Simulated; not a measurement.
armchair germanene nanoribbon (N = 10, H edges): electronic bands.

Method: DFT PBE, plane waves, PAW; bands of a perfect wire. Run with cutoff 420 eV, 1×1×12 k-mesh, Fermi-Dirac occupations, smearing width 0.05 eV, PAW set soft 2. The program's warnings: xc potential rough in thin density.

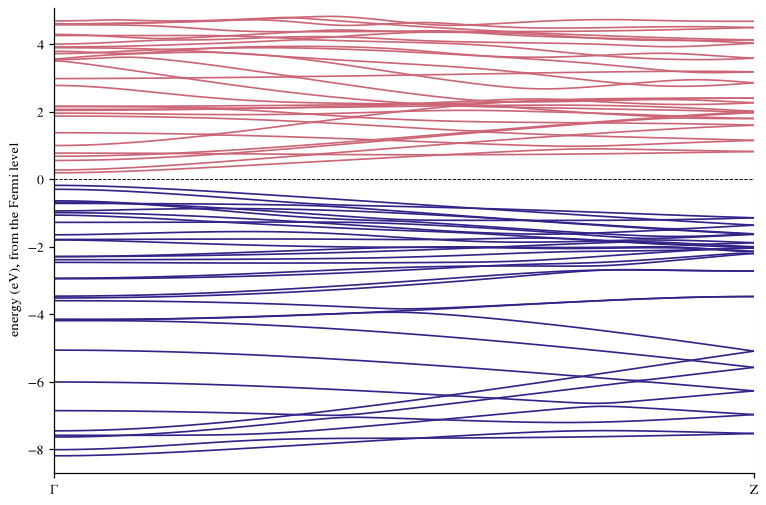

Electronic bands along the path; lines of filled and empty bands in two colours.

**Question.** What does this show?

On this path the gap is direct, 0.37 eV, with the valence top at Γ and the conduction bottom at Γ. The 284 valence electrons fill 142 bands exactly, which allows a gap.

Electronic bands along the path, in eV, zero at the Fermi level; v1 is the highest filled band, c1 the lowest empty one:

| point | v4 | v3 | v2 | v1 | c1 | c2 | c3 | c4 |
| --- | --- | --- | --- | --- | --- | --- | --- | --- |
| Γ | -0.68 | -0.64 | -0.30 | -0.18 | 0.19 | 0.27 | 0.55 | 0.68 |
| Z | -1.36 | -1.36 | -1.14 | -1.14 | 0.82 | 0.82 | 1.15 | 1.15 |

Run time: 5.2 min on 4 threads of Arm Neoverse V1, shared host (SCF, bands and DOS, PBE, Ge5H, 24 atoms, k-mesh 1×1×12, cutoff 420 eV).

[Hosts, paths, dates, database ids (printed as entryN), source tags and the programs' standing remarks are cut or masked in the printed files.]
